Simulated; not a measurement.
# C6H17Cl2HfNSi (SMILES C[N](C)[Hf]([Cl])([Cl])[CH2][Si](C)(C)C): what the fields show

```
atom    x (Å)    y (Å)    z (Å)
   C   0.2871   1.3008   2.8399
   N   0.1055   1.8829   1.5286
   C   1.1971   2.7383   1.1290
  Hf  -1.5485   1.3895   0.5254
  Cl  -1.6193   2.4624  -1.5748
  Cl  -3.4325   1.6518   1.9280
   C  -1.3096  -0.7675   0.2263
  Si  -0.1213  -1.3644  -1.0978
   C  -0.9446  -1.2563  -2.7770
   C   0.3720  -3.1449  -0.7645
   C   1.4335  -0.3087  -1.0931
   H   1.1828   0.6661   2.8759
   H  -0.5699   0.6765   3.1178
   H   0.3845   2.0745   3.6124
   H   1.3262   3.5716   1.8323
   H   1.0174   3.1600   0.1380
   H   2.1434   2.1825   1.0908
   H  -2.3009  -1.2028   0.0325
   H  -0.9704  -1.1758   1.1903
   H  -1.2420  -0.2315  -3.0125
   H  -1.8389  -1.8843  -2.8159
   H  -0.2656  -1.5969  -3.5637
   H   1.0530  -3.5174  -1.5352
   H   0.8761  -3.2395   0.2013
   H  -0.5049  -3.7975  -0.7474
   H   1.2233   0.7230  -1.3903
   H   1.8941  -0.2863  -0.1015
   H   2.1721  -0.7062  -1.7949
```

Geometry: PBE0-D4/def2-TZVP; core potentials replace the inner electrons of Hf.

These are results of RKS PBE0-D4/def2-TZVPP, not measurements.

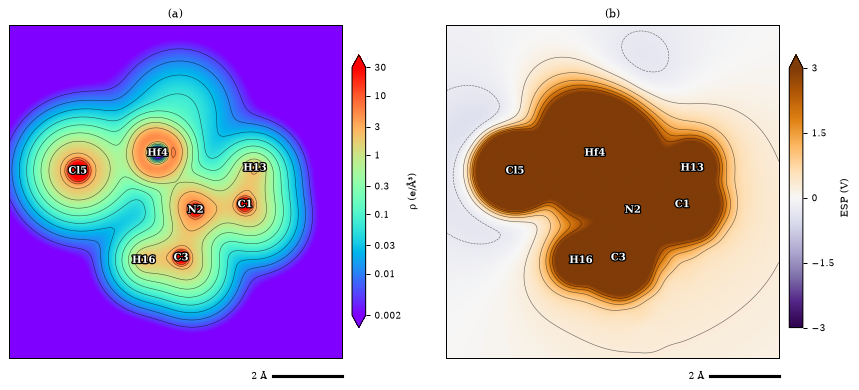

Figure 1. (a) electron density; (b) molecular electrostatic potential on the plane of atoms C1, N2 and Hf4.

Q: Read the bonding off the picture.

A:
- The plane passes through C, N, Hf, Cl and H nuclei.
- C–N (1.44 Å): ρ at the midpoint is about 2 e/Å³.
- Hf–N (2.00 Å): ρ is about 0.9 e/Å³ halfway.
- Hf–Cl (2.36 Å): ρ at the midpoint is about 0.58 e/Å³.
- C–H (1.09 Å): ρ is about 2 e/Å³ halfway.
- In this plane, outside the dense part of the molecule, the potential is most negative (−0.4 V) near Cl5.

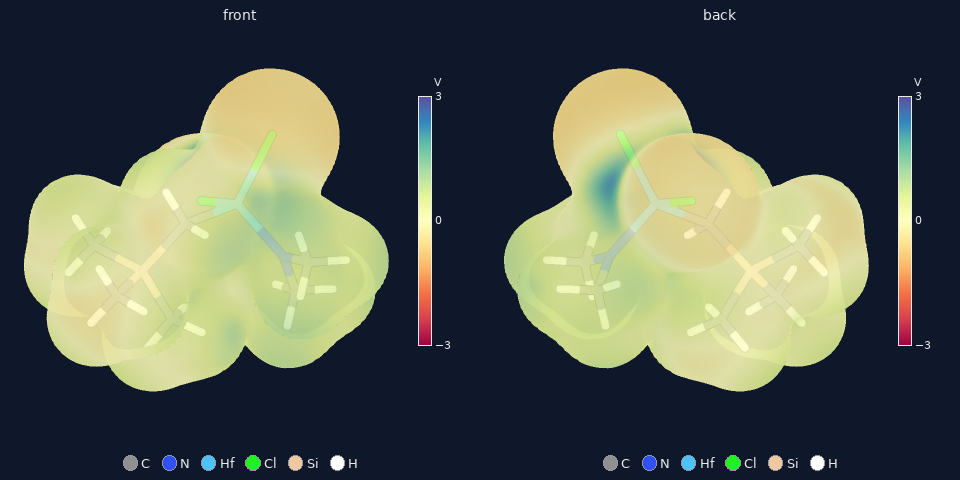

Figure 2. The electrostatic potential painted on the density surface at 0.002 e/bohr³, seen from the front and from behind; red is negative and blue positive.

Q: Which sites attract a positive test charge, and which a negative one?

A: A positive charge is drawn to the negative regions and a negative charge to the positive ones. The most negative region (about −0.6 V) lies over Cl6, the most positive (about +2.5 V) over Hf4.

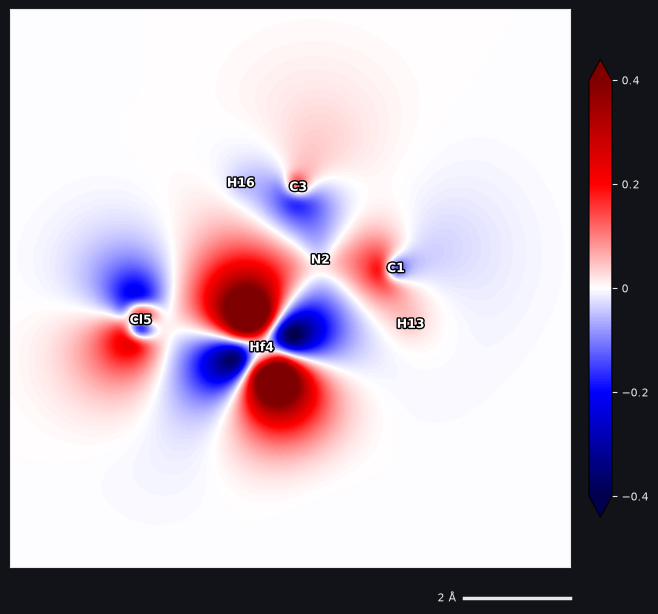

Figure 3. One frontier orbital on the plane of atoms C1, N2 and C3 (values in Å⁻³ᐟ²; the overall sign is arbitrary).

Q: Which orbital is it: HOMO or LUMO?

A: The LUMO, at −1.02 eV. Its weight (Hirshfeld) is mainly on Hf4 (about 65 %), Cl5 (about 10 %) and Cl6 (about 5 %).

Cost: the PBE0-D4/def2-TZVPP single point behind this (28 atoms in its input) took 2.7 s of wall time on one NVIDIA H100 GPU, with 11 threads of AMD EPYC 7R13. The command was `dft run in.yaml --threads 11 --pin off --events-out ev --progress --plain --max-ram 174080MiB --backend cuda --devices 0, --max-vram 75GiB`. The host was shared with other jobs. The program was a development build.
